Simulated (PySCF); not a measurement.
## Excited-state calculation of C₄H₇OP

- system: C₄H₇OP
- method: TDDFT PBE0/def2-SVPD, vertical, gas phase, core orbitals frozen in the response (PySCF 2.14.0)

The geometry comes from this level: GFN2-xTB, normal-mode sample at 300 K. It belongs to a series of runs on one base structure; here: normal-mode sample 2 at 300 K.

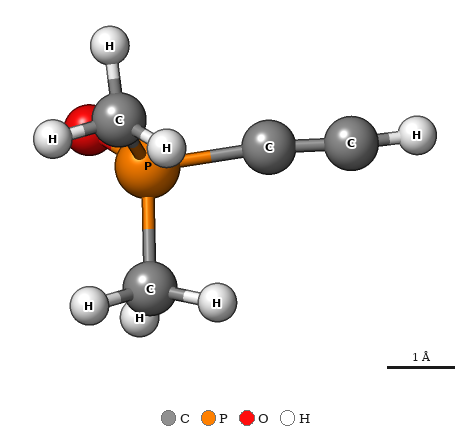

**Figure 1.** The structure as given in the input (ball-and-stick view, seen at a tilt). Bond lengths as drawn: C–C 1.24 Å, C–H 1.03 to 1.23 Å, C–P 1.82 to 1.87 Å and O–P 1.46 Å.

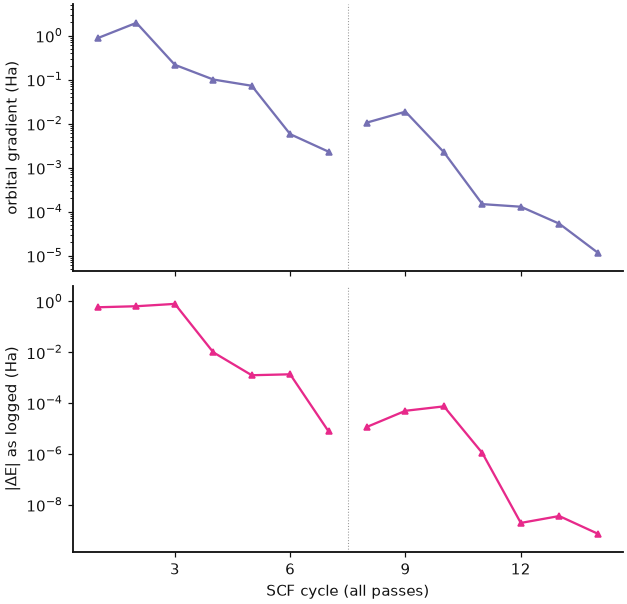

**Figure 2.** Convergence of the self-consistent field: orbital gradient and size of the energy change against the SCF cycle. The dotted line marks the change from a coarse to the final integration grid. The first 7 cycles use a coarse grid, the final grid takes over at cycle 8, and the field converges after 14 cycles in all.

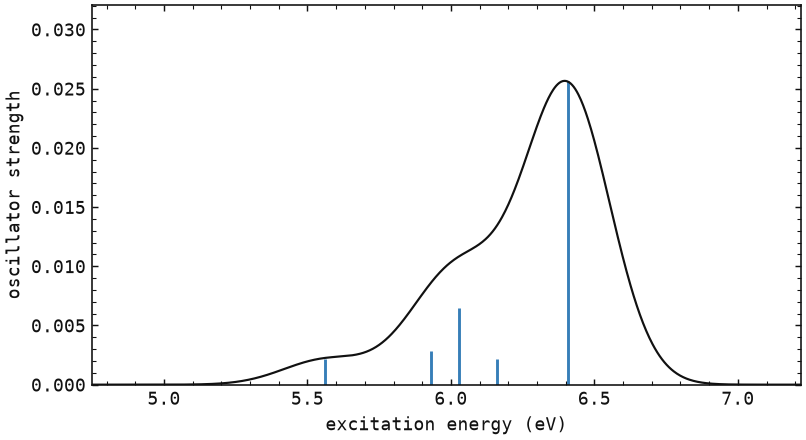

**Figure 3.** Computed excitations as sticks (degenerate states added up, dark ones marked on the axis), with a Gaussian envelope of 0.35 eV full width at half maximum, scaled to the tallest. Of the 5 states the lowest lies at 5.56 eV (f = 0.002); the strongest line is at 6.41 eV, or 194 nm (f = 0.026).

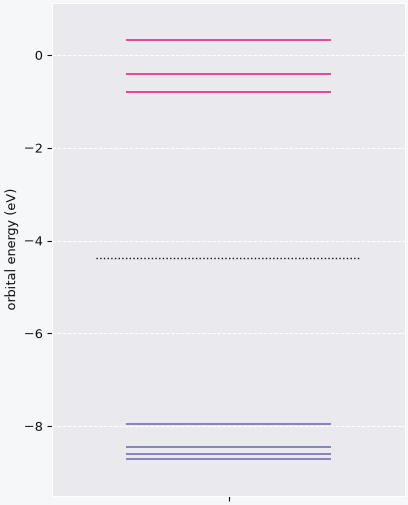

**Figure 4.** Orbital energies near the frontier; the dotted line parts filled from empty levels, and levels within 0.02 eV of each other stand side by side. Highest filled −7.95 eV, lowest empty −0.79 eV, 7.16 eV apart.

The input and output of the run follow.

Input file
```
{"job": {"kind": "uv", "xc": "PBE0", "basis": "def2-SVPD", "nstates": 5, "ntriplets": 2}, "charge": 0, "multiplicity": 1}
C      2.605148    -0.812803     0.467529
C      1.569935    -0.352022    -0.048152
P     -0.066388     0.170020    -0.737627
C     -1.079111    -1.261557    -0.082756
C     -0.469786     1.532506     0.403741
O     -0.230605     0.602682    -2.124756
H      3.543675    -1.221495     0.614880
H     -0.531336    -1.614762     0.956801
H     -1.169558    -1.942190    -0.985021
H     -2.140844    -0.832275     0.232945
H     -1.514135     1.827302     0.341038
H      0.005154     2.518465     0.121787
H     -0.296497     1.147810     1.427309
```

The first line tells a small driver script what to run in PySCF; the rest is the geometry in Å.

Command:
```bash
OMP_NUM_THREADS=1 python <driver script> task.json out
```

Log
```
coarse grid: 11400 points
cycle   1  E = -572.2249330522  dE =  5.892e-01  |g| = 8.790e-01  |ddm| = 5.973e+00
cycle   2  E = -571.5776015824  dE =  6.473e-01  |g| = 1.946e+00  |ddm| = 2.953e+00
cycle   3  E = -572.3778168241  dE = -8.002e-01  |g| = 2.163e-01  |ddm| = 2.088e+00
cycle   4  E = -572.3877478460  dE = -9.931e-03  |g| = 1.003e-01  |ddm| = 4.761e-01
cycle   5  E = -572.3889926024  dE = -1.245e-03  |g| = 7.234e-02  |ddm| = 1.800e-01
cycle   6  E = -572.3903477509  dE = -1.355e-03  |g| = 5.757e-03  |ddm| = 8.880e-02
cycle   7  E = -572.3903553587  dE = -7.608e-06  |g| = 2.296e-03  |ddm| = 1.427e-02
final grid: 105576 points
cycle   8  E = -572.4683634580  dE = -1.157e-05  |g| = 1.057e-02  |ddm| = 9.210e-02
cycle   9  E = -572.4683137783  dE =  4.968e-05  |g| = 1.866e-02  |ddm| = 2.891e-02
cycle  10  E = -572.4683879204  dE = -7.414e-05  |g| = 2.231e-03  |ddm| = 1.830e-02
cycle  11  E = -572.4683889943  dE = -1.074e-06  |g| = 1.481e-04  |ddm| = 2.561e-03
cycle  12  E = -572.4683889962  dE = -1.914e-09  |g| = 1.293e-04  |ddm| = 4.156e-04
cycle  13  E = -572.4683889998  dE = -3.576e-09  |g| = 5.331e-05  |ddm| = 2.016e-04
cycle  14  E = -572.4683890005  dE = -7.235e-10  |g| = 1.173e-05  |ddm| = 8.710e-05
converged SCF energy = -572.4683890005

Static polarisability (au): isotropic 76.341, principal 65.874 70.337 92.812

Singlet excitations
state   eV       nm        f      main configurations
  1   5.5622    222.9   0.00216   H->L 0.44, H-2->L 0.44
  2   5.9306    209.1   0.00284   H->L 0.41, H-2->L 0.24, H-1->L 0.15
  3   6.0295    205.6   0.00644   H-2->L+1 0.23, H-1->L 0.19, H-3->L 0.17
  4   6.1611    201.2   0.00218   H-1->L+1 0.40, H-3->L+1 0.35, H-2->L 0.17
  5   6.4069    193.5   0.02566   H-1->L 0.46, H-3->L 0.39

Triplet excitations (Tamm-Dancoff, eV): 4.4260 4.9154
```

Summary

- outcome: converged
- total energy: −572.468389 hartree
- HOMO: −7.95 eV
- LUMO: −0.79 eV
- dipole moment: 3.92 D
- mean polarisability: 76.34 a.u.
- lowest singlet excitation: 5.56 eV
- hardware: 1 CPU thread, shared host
- wall time: 21 s
- peak memory: 0.75 GiB

Hardware: one thread of Arm Neoverse V1. The machine was shared with other jobs.
